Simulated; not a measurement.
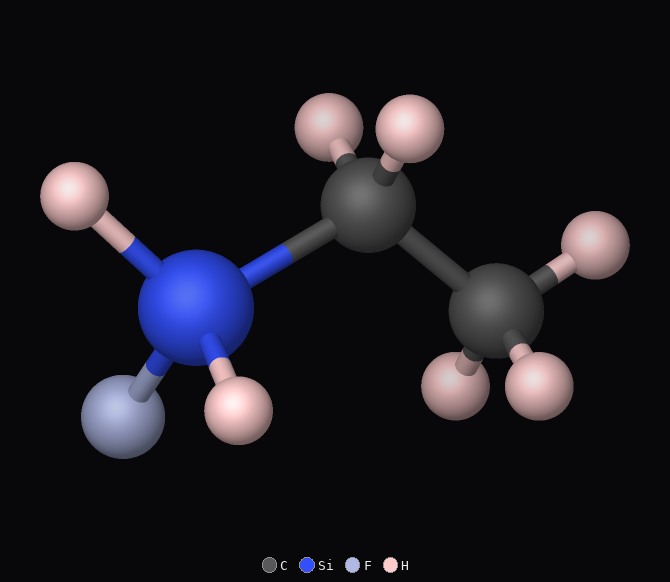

Rendered structure (ball-and-stick style). Every bond is drawn as one stick, whatever its order.

The geometry was computed by an optimisation with PBE-D4/def2-SVP. No frequency run is at hand to confirm it as a minimum.

What does the picture show?

The molecule is C2H7FSi. As SMILES it reads `CC[SiH2]F`. It has no ring. Among its groups: Si–H bond. This geometry has C1 symmetry. Coordination: 2 C tetrahedral; 1 Si tetrahedral.

The run behind this (11 atoms in its input) took 7.5 s (wall time) on 2 threads of AMD EPYC 7R13. The host was shared, so the time is rough. The program was a development build.
